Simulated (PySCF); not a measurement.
# Single-point calculation of C₃H₁₂O₂SeSi₂

C₃H₁₂O₂SeSi₂, SMILES CO[Si@@H](C)O[Si@H](C)[SeH], computed with PBE0/def2-SVP single-point energy, gas phase (PySCF 2.14.0).

The geometry comes from this level: GFN2-xTB.

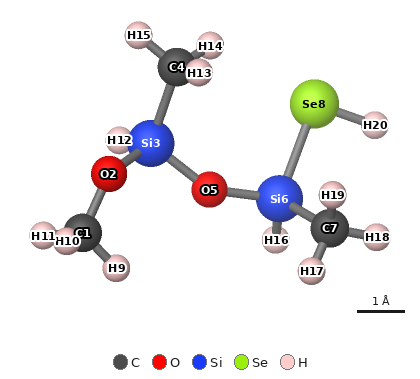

**Figure 1.** The structure as given in the input (ball-and-stick view, seen at a tilt; atoms are numbered from 1 in the order of the input). Bond lengths as drawn: C–H 1.08 to 1.09 Å, C–O 1.40 Å, C–Si 1.88 to 1.90 Å, H–Se 1.44 Å, H–Si 1.46 Å, O–Si 1.61 to 1.64 Å and Se–Si 2.30 Å.

Input file:
```
{"job": {"xc": "PBE0", "basis": "def2-SVP", "kind": "sp"}, "charge": 0, "multiplicity": 1}
C     -2.579670    -0.416605    -1.874096
O     -2.288591    -0.452039    -0.507280
Si    -1.317807     0.525320     0.338588
C     -1.270703    -0.232381     2.062698
O      0.161771     0.517733    -0.366143
Si     1.755053     0.702529    -0.236813
C      2.633502    -0.925654    -0.649915
Se     2.200757     1.308690     1.932810
H     -1.666852    -0.317341    -2.464875
H     -3.083244    -1.348213    -2.134551
H     -3.237882     0.425437    -2.099467
H     -1.711999     1.932669     0.276648
H     -0.996589    -1.283242     2.036523
H     -0.539736     0.286771     2.676529
H     -2.231527    -0.152554     2.558135
H      2.102037     1.822620    -1.108058
H      2.361732    -1.271502    -1.642117
H      3.712018    -0.802731    -0.622649
H      2.369316    -1.706046     0.059707
H      3.623266     1.397218     1.761290
```

The first line tells a small driver script what to run in PySCF; the rest is the geometry in Å.

Hardware: 1 CPU thread, shared host.

Launch command:
```bash
OMP_NUM_THREADS=1 python <driver script> task.json out
```

Output:
```
coarse grid: 75720 points
cycle   1  E = -3250.9916004177  dE = -1.065e-01  |g| = 9.644e-01  |ddm| = 4.368e+00
cycle   2  E = -3250.7646733241  dE =  2.269e-01  |g| = 1.442e+00  |ddm| = 2.234e+00
cycle   3  E = -3251.1735221025  dE = -4.088e-01  |g| = 1.318e-01  |ddm| = 1.497e+00
cycle   4  E = -3251.1770723486  dE = -3.550e-03  |g| = 5.203e-02  |ddm| = 1.791e-01
cycle   5  E = -3251.1776967397  dE = -6.244e-04  |g| = 1.334e-02  |ddm| = 5.438e-02
cycle   6  E = -3251.1777256476  dE = -2.891e-05  |g| = 5.768e-03  |ddm| = 1.574e-02
cycle   7  E = -3251.1777317953  dE = -6.148e-06  |g| = 4.956e-04  |ddm| = 4.826e-03
final grid: 157432 points
cycle   8  E = -3251.1776674958  dE = -5.291e-08  |g| = 5.609e-04  |ddm| = 2.075e-03
cycle   9  E = -3251.1776674447  dE =  5.115e-08  |g| = 7.730e-04  |ddm| = 1.386e-03
cycle  10  E = -3251.1776675695  dE = -1.249e-07  |g| = 9.269e-05  |ddm| = 7.487e-04
cycle  11  E = -3251.1776675714  dE = -1.917e-09  |g| = 1.669e-05  |ddm| = 1.039e-04
cycle  12  E = -3251.1776675715  dE = -6.548e-11  |g| = 2.790e-06  |ddm| = 1.589e-05
```

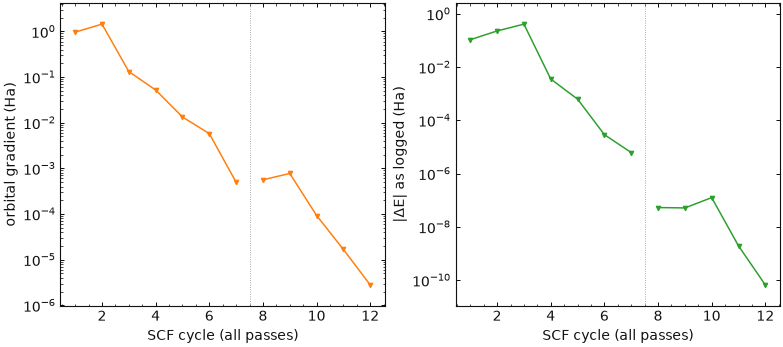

**Figure 2.** Convergence of the self-consistent field: orbital gradient and size of the energy change against the SCF cycle. The dotted line marks the change from a coarse to the final integration grid. The first 7 cycles use a coarse grid, the final grid takes over at cycle 8, and the field converges after 12 cycles in all.

```
converged SCF energy = -3251.1776675715
```

Results in brief:

```tsv
quantity	value
outcome	converged
total energy	−3251.177668 hartree
HOMO	−6.73 eV
LUMO	0.37 eV
dipole moment	1.75 D
wall time	36 s
peak memory	0.79 GiB
```

Hardware: one thread of Arm Neoverse N1. The machine was shared with other jobs.
